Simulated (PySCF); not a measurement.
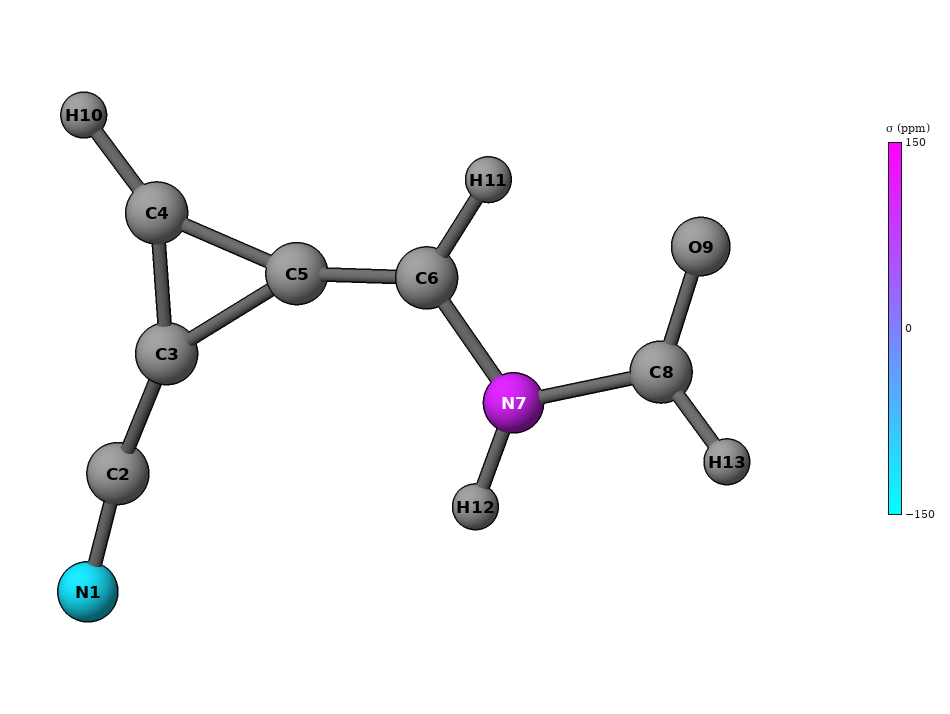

Atoms are coloured by their isotropic NMR shieldings (N only, the others grey). Geometry: a frame of a GFN2-xTB molecular-dynamics simulation, not a minimum. Level of theory: GIAO PBE0/pcSseg-1 NMR shielding, non-relativistic, gas phase (PySCF 2.14.0).

Give the isotropic NMR shieldings of the N atoms atom by atom.

```json
{"atom": "N1", "σ (ppm)": "−118.5"}
{"atom": "N7", "σ (ppm)": "105.8"}
```

Cost: the PBE0/pcSseg-1 NMR shielding run behind this (13 atoms in its input) took 52 s of wall time on one thread (processor not recorded).
